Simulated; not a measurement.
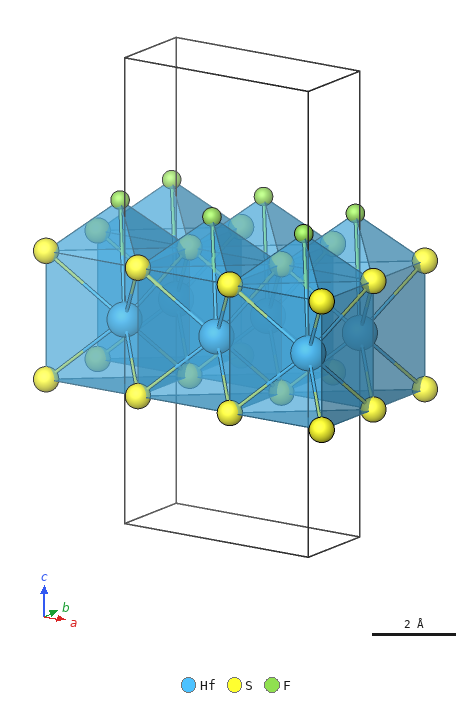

The structure as given in the input (polyhedral view of the 2 × 1 repeat of the cell, with the vacuum cut short, seen slightly off an axis; polyhedra are completed across the faces of the cell). An atom can appear more than once, as a periodic image.

# HfS₂F: single-point calculation (part 1 of 2)

System: HfS₂F (slab, 4 atoms in the cell).
Method: DFT PBE+D3(BJ), scalar-relativistic, plane waves, PAW, PAW set soft_1, spin-polarised.

Figures and captions count atoms from 1; the log counts them from 0 in places.

Input file:
```yaml
crystal:
  lattice:
    - [3.5128937073, 0.0, 0.0]
    - [-1.7564468537, 3.0422551913, 0.0]
    - [0.0, 0.0, 20.1400032732]
  atoms:
    - { symbol: Hf, position: [0.0, 0.0, 0.276564088] }
    - { symbol: S, position: [0.3333333333, 0.6666666667, 0.3545184763] }
    - { symbol: S, position: [0.3333333333, 0.6666666667, 0.1986096996] }
    - { symbol: F, position: [0.8888888889, 0.1111111111, 0.4165840074], spin: 1.0 }
basis:
  ecutwfc: 420
kpoints:
  mp_grid: { grid: [9, 9, 1] }
hamiltonian:
  xc: pbe
  pseudopotentials: { kind: paw, paw: { folder: soft_1 } }
  dispersion: d3bj
scf:
  occupations: { method: gaussian, width: 0.05 }
output:
  forces: true
  eigenvalues: true
  populations: true
  write_density: true
  write_potential: true
  elf: true
  volumetric_format: npy
magnetization:
  spin_polarized: true
efield:
  axis: 3
  dipole_correction: true
  ramp_width: 0.04
```

Machine: 1 thread of Arm Neoverse V1, 24 GiB of memory available, shared host.

Launch command:
```bash
dft run input.yaml --threads 1 --pin off --max-ram 3072MiB --backend cpu --events-out ev --progress --plain --runs-dir out
```

Log:
```
Engine: dft, aarch64-unknown-linux-gnu
Pseudopotentials: kind: paw
Pseudopotential: Hf, paw, valence charge 26, recommended cutoff 420 eV (normal), [file]
Pseudopotential: S, paw, valence charge 6, recommended cutoff 420 eV (normal), [file]
Pseudopotential: F, paw, valence charge 7, recommended cutoff 420 eV (normal), [file]
Functional definition: PBE
  parameter kappa = 0.804
  parameter beta = 0.06672455060314922
  exchange = pbe_x(kappa = kappa, mu = beta*pi^2/3)
  correlation = pbe_c(beta = beta)
Crystal: 4 atoms, lattice volume = 215.239 Å³
Basis set: ecut = 420 eV, 4165 PW (Γ), exchange–correlation on 48×48×270 points (8 copies of the dense FFT grid, shifted against one another)
Bands: 28, of which v1, the nominal top of the filled ones, is band 23 counted from 1 (22 counted from 0)
Symmetry: 2 space group operations
k-points: 25 of 81 (time reversal used)
Non-local potential: Hf, projectors of the file, l = 0: 3, l = 1: 2, l = 2: 2, l = 3: 3
Non-local potential: S, projectors of the file, l = 0: 2, l = 1: 2, l = 2: 1
Non-local potential: F, projectors of the file, l = 0: 2, l = 1: 2, l = 2: 1
PAW form: soft (Blöchl's): semilocal exchange-correlation on the pseudo side does not see the compensation charge
PAW one-centre angular grid: Hf, 590 points (default); XC on 64 Gauss nodes
PAW one-centre angular grid: S, 110 points (default); XC on 64 Gauss nodes
PAW one-centre angular grid: F, 110 points (default); XC on 64 Gauss nodes
Initial density: superposition of atomic densities (neutral atoms: chi_scale 0, normalization atom)
Starting moments: Σ|m| = 1 μB on 1 of 4 sites
Initial wavefunctions: pseudopotential atomic-orbital guess
Functional: x = pbe(κ = 0.804, μ = 0.2195149727645171), c = pbe(β = 0.06672455060314922)
SCF iter   1: F=—  HF=-18337.026444 eV  |F-HF|=—  |Δ(HF+E_count)|=         —  Δρ=3.60e-2 (↑1.99e-2 ↓3.60e-2)  dr2=3.50e0  dr2_m=1.01e0  M=0.073 μB ∫|m|=0.154 μB  β_m=0.32  ethr=3.10e-3  p=0.000 e·Å  D=4.29e-7 V/Å  ΔV_dip=-0.00 eV  dr2_dipole=9.97e-2  V_vac-E_F(+/−)=7.21/7.21 eV  ⟨swp⟩=10.3  Hψ=8064  notcnv=0
Mixer restart at iter 1: flushing history
efield: sawtooth ramp at fractional position 0.7876 (placed from the atoms, in the widest stretch of the axis that holds none; the zero of the levels goes with the place), width 0.0400; the density the first Hamiltonian is built on has a dipole p = 0.000 e·Å; the dipole correction subtracts the counter field D = 4.29e-7 V/Å, which shifts the + side's vacuum level by -0.00 eV against the − side's; the planar-averaged density in the ramp window peaks in size at 3.3e-6 e/Å³
preconditioner: auto → LDOS  [metal: Δε(μ)=0.041 eV  Ē_g=11.920 eV  σ=0.050 eV  W_gap=0.44  n_scr=30 (ndim 8)  ℏωp=15.4 eV  f_vac=0.648  D(μ)=1.89/eV (n_scr^D=8)]
spin=Collinear: LDOS preconditioning applied to the charge; magnetization (m = ρ↑ − ρ↓) channel mixes plain (no charge-response kernel on spin).
SCF iter   2: F=—  HF=-18336.766591 eV  |F-HF|=—  |Δ(HF+E_count)|=   2.60e-1  Δρ=2.17e-2 (↑1.51e-2 ↓2.17e-2)  dr2=8.96e-1  dr2_m=5.06e-1  M=0.062 μB ∫|m|=0.129 μB  β_m=0.34  ethr=3.10e-3  p=-0.037 e·Å  D=-3.12e-2 V/Å  ΔV_dip=0.63 eV  dr2_dipole=2.88e-2  V_vac-E_F(+/−)=7.43/6.80 eV  ⟨swp⟩=3.1  Hψ=2570  notcnv=0  defer=52  κ⁻¹=1.0e0(r=1)
preconditioner: auto → Resta (q_TF=auto, 2.102 Å⁻¹)  ε∞=2.6  [insulator: Δε(μ)=0.051 eV  Ē_g=11.986 eV  σ=0.050 eV  W_gap=0.52  n_scr=30 (ndim 8)  ℏωp=15.4 eV  f_vac=0.649  D(μ)=1.91/eV (n_scr^D=8)  ε∞_Penn≈2.6  vacuum switching on, ρ_ref=1.0e-2 e/Å³]
spin=Collinear: Resta preconditioning applied to the charge; magnetization (m = ρ↑ − ρ↓) channel mixes plain (no charge-response kernel on spin).
density mixer auto → broyden: gapped, with many states about μ (density of states about μ 0.91 of a free-electron gas's, 30 screened modes)
SCF iter   3: F=—  HF=-18336.753279 eV  |F-HF|=—  |Δ(HF+E_count)|=   1.33e-2  Δρ=8.11e-3 (↑8.11e-3 ↓7.41e-3)  dr2=9.76e-2  dr2_m=9.22e-2  M=0.046 μB ∫|m|=0.083 μB  β_m=0.40  ethr=1.99e-3  p=-0.081 e·Å  D=-6.84e-2 V/Å  ΔV_dip=1.38 eV  dr2_dipole=1.54e-2  V_vac-E_F(+/−)=7.78/6.40 eV  ⟨swp⟩=3.0  Hψ=2687  notcnv=0  defer=53  κ⁻¹=3.2e-2(r=2)
SCF iter   4: F=—  HF=-18336.755213 eV  |F-HF|=—  |Δ(HF+E_count)|=   1.93e-3  Δρ=4.35e-3 (↑4.35e-3 ↓2.97e-3)  dr2=4.21e-2  dr2_m=1.64e-2  M=0.027 μB ∫|m|=0.049 μB  β_m=0.30  ethr=2.17e-4  p=-0.119 e·Å  D=-1.00e-1 V/Å  ΔV_dip=2.02 eV  dr2_dipole=3.61e-4  V_vac-E_F(+/−)=8.16/6.14 eV  ⟨swp⟩=2.5  Hψ=2275  notcnv=0  defer=54  κ⁻¹=2.9e-2(r=3)
SCF iter   5: F=—  HF=-18336.746820 eV  |F-HF|=—  |Δ(HF+E_count)|=   8.39e-3  Δρ=9.56e-4 (↑8.95e-4 ↓9.56e-4)  dr2=5.65e-3  dr2_m=4.58e-4  M=0.012 μB ∫|m|=0.023 μB  β_m=0.30  ethr=9.37e-5  p=-0.133 e·Å  D=-1.12e-1 V/Å  ΔV_dip=2.26 eV  dr2_dipole=1.12e-3  V_vac-E_F(+/−)=8.36/6.11 eV  ⟨swp⟩=2.1  Hψ=2314  notcnv=0  defer=54  κ⁻¹=4.0e-3(r=4)
SCF iter   6: F=—  HF=-18336.746418 eV  |F-HF|=—  |Δ(HF+E_count)|=   4.03e-4  Δρ=5.24e-4 (↑4.17e-4 ↓5.24e-4)  dr2=9.90e-4  dr2_m=1.42e-4  M=0.009 μB ∫|m|=0.015 μB  β_m=0.30  ethr=1.26e-5  p=-0.141 e·Å  D=-1.19e-1 V/Å  ΔV_dip=2.39 eV  dr2_dipole=3.30e-6  V_vac-E_F(+/−)=8.45/6.06 eV  ⟨swp⟩=2.3  Hψ=2425  notcnv=0  defer=54  κ⁻¹=9.3e-5(r=5)
SCF iter   7: F=—  HF=-18336.747144 eV  |F-HF|=—  |Δ(HF+E_count)|=   7.26e-4  Δρ=1.84e-4 (↑1.39e-4 ↓1.84e-4)  dr2=2.85e-4  dr2_m=1.14e-5  M=0.006 μB ∫|m|=0.008 μB  β_m=1.00  ethr=2.20e-6  p=-0.143 e·Å  D=-1.20e-1 V/Å  ΔV_dip=2.42 eV  dr2_dipole=4.56e-5  V_vac-E_F(+/−)=8.46/6.04 eV  ⟨swp⟩=2.2  Hψ=2506  notcnv=0  defer=54  κ⁻¹=1.4e-5(r=6)
SCF iter   8: F=—  HF=-18336.747121 eV  |F-HF|=—  |Δ(HF+E_count)|=   2.24e-5  Δρ=7.42e-5 (↑6.99e-5 ↓7.42e-5)  dr2=3.02e-5  dr2_m=2.42e-6  M=0.004 μB ∫|m|=0.005 μB  β_m=0.46  ethr=6.34e-7  p=-0.144 e·Å  D=-1.21e-1 V/Å  ΔV_dip=2.43 eV  dr2_dipole=7.85e-7  V_vac-E_F(+/−)=8.46/6.03 eV  ⟨swp⟩=2.1  Hψ=2084  notcnv=0  defer=54  κ⁻¹=5.8e-6(r=7)
SCF iter   9: F=—  HF=-18336.747131 eV  |F-HF|=—  |Δ(HF+E_count)|=   1.02e-5  Δρ=4.85e-5 (↑4.85e-5 ↓4.07e-5)  dr2=6.31e-6  dr2_m=1.55e-6  M=0.002 μB ∫|m|=0.002 μB  β_m=0.50  ethr=6.72e-8  p=-0.144 e·Å  D=-1.21e-1 V/Å  ΔV_dip=2.44 eV  dr2_dipole=1.20e-7  V_vac-E_F(+/−)=8.46/6.02 eV  ⟨swp⟩=2.0  Hψ=2309  notcnv=0  defer=54  κ⁻¹=4.1e-7(r=8)
SCF iter  10: F=—  HF=-18336.747135 eV  |F-HF|=—  |Δ(HF+E_count)|=   3.74e-6  Δρ=1.65e-5 (↑1.65e-5 ↓1.01e-5)  dr2=8.11e-7  dr2_m=1.98e-7  M=0.000 μB ∫|m|=0.000 μB  β_m=0.30  ethr=1.40e-8  p=-0.144 e·Å  D=-1.21e-1 V/Å  ΔV_dip=2.44 eV  dr2_dipole=1.22e-8  V_vac-E_F(+/−)=8.46/6.02 eV  ⟨swp⟩=2.0  Hψ=2142  notcnv=0  defer=54  κ⁻¹=3.5e-7(r=8)
SCF iter  11: F=—  HF=-18336.747136 eV  |F-HF|=—  |Δ(HF+E_count)|=   5.26e-7  Δρ=6.98e-6 (↑6.98e-6 ↓6.04e-6)  dr2=1.06e-7  dr2_m=4.53e-8  M=-0.000 μB ∫|m|=0.000 μB  β_m=0.46  ethr=1.80e-9  p=-0.144 e·Å  D=-1.21e-1 V/Å  ΔV_dip=2.44 eV  dr2_dipole=3.80e-9  V_vac-E_F(+/−)=8.46/6.02 eV  ⟨swp⟩=2.1  Hψ=2337  notcnv=0  defer=54  κ⁻¹=6.6e-7(r=8)
SCF iter  12: F=—  HF=-18336.747136 eV  |F-HF|=—  |Δ(HF+E_count)|=   1.05e-7  Δρ=2.88e-6 (↑2.78e-6 ↓2.88e-6)  dr2=2.60e-8  dr2_m=7.78e-9  M=-0.000 μB ∫|m|=0.000 μB  β_m=0.56  ethr=2.36e-10  p=-0.144 e·Å  D=-1.21e-1 V/Å  ΔV_dip=2.44 eV  dr2_dipole=3.81e-9  V_vac-E_F(+/−)=8.46/6.02 eV  ⟨swp⟩=2.2  Hψ=2582  notcnv=0  defer=54  κ⁻¹=3.1e-7(r=8)
SCF iter  13: F=—  HF=-18336.747136 eV  |F-HF|=—  |Δ(HF+E_count)|=   1.48e-8  Δρ=1.47e-6 (↑1.47e-6 ↓1.32e-6)  dr2=8.71e-9  dr2_m=5.76e-10  M=-0.000 μB ∫|m|=0.000 μB  β_m=0.30  ethr=5.78e-11  p=-0.144 e·Å  D=-1.21e-1 V/Å  ΔV_dip=2.44 eV  dr2_dipole=9.35e-10  V_vac-E_F(+/−)=8.46/6.02 eV  ⟨swp⟩=2.4  Hψ=2660  notcnv=0  defer=54  κ⁻¹=7.0e-7(r=8)
SCF iter  14: F=—  HF=-18336.747136 eV  |F-HF|=—  |Δ(HF+E_count)|=   3.06e-8  Δρ=7.21e-7 (↑6.25e-7 ↓7.21e-7)  dr2=2.05e-9  dr2_m=3.71e-10  M=-0.000 μB ∫|m|=0.000 μB  β_m=0.30  ethr=1.93e-11  p=-0.144 e·Å  D=-1.21e-1 V/Å  ΔV_dip=2.44 eV  dr2_dipole=4.62e-10  V_vac-E_F(+/−)=8.46/6.02 eV  ⟨swp⟩=2.5  Hψ=2367  notcnv=0  defer=54  κ⁻¹=1.3e-6(r=8)
SCF iter  15: F=—  HF=-18336.747136 eV  |F-HF|=—  |Δ(HF+E_count)|=   1.78e-9  Δρ=6.07e-7 (↑5.90e-7 ↓6.07e-7)  dr2=3.23e-9  dr2_m=3.79e-10  M=-0.000 μB ∫|m|=0.000 μB  β_m=0.62  ethr=4.55e-12  p=-0.144 e·Å  D=-1.21e-1 V/Å  ΔV_dip=2.44 eV  dr2_dipole=9.24e-10  V_vac-E_F(+/−)=8.46/6.02 eV  ⟨swp⟩=16.2  Hψ=10814  notcnv=0  κ⁻¹=7.7e-7(r=8)
SCF iter  16: F=-18336.747136 eV  HF=-18336.747136 eV  |F-HF|=5.35e-10  |Δ(HF+E_count)|=  6.29e-10  Δρ=1.49e-7 (↑1.49e-7 ↓1.49e-7)  dr2=1.06e-10  dr2_m=2.05e-11  M=-0.000 μB ∫|m|=0.000 μB  ethr=4.55e-12  p=-0.144 e·Å  D=-1.21e-1 V/Å  ΔV_dip=2.44 eV  dr2_dipole=1.26e-11  V_vac-E_F(+/−)=8.46/6.02 eV  ⟨swp⟩=8.4  Hψ=8531  notcnv=0
SCF 1 converged in 16 iterations: F = -18336.747136 eV  dr2 = 1.06e-10
  greatest PAW one-centre occupation: 0.999 electrons in one spin orbital (limit 2), on the Hf atom at site 0 (counted from 0), in its partial waves of l = 0
```

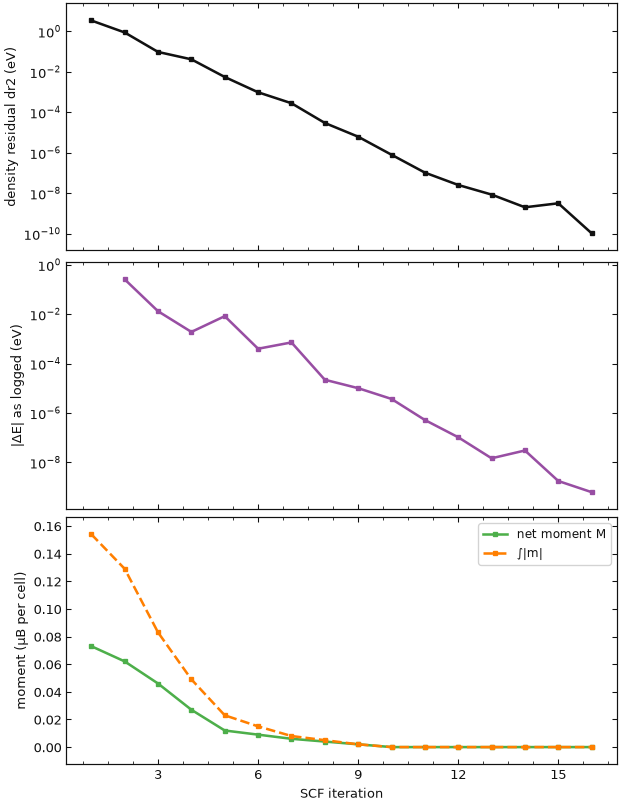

Convergence of the self-consistent field: density residual dr2, size of the energy change and magnetic moment against the SCF iteration. The residual falls almost steadily, with no more than small rises. The net moment stays at 0.0 μB per cell, and ∫|m| falls to zero.

Timing: the PBE+D3(BJ) single point behind this (4 atoms in its input) took 60 s (wall time) on one thread of Arm Neoverse V1. The machine was shared with other jobs. The program was a development build.
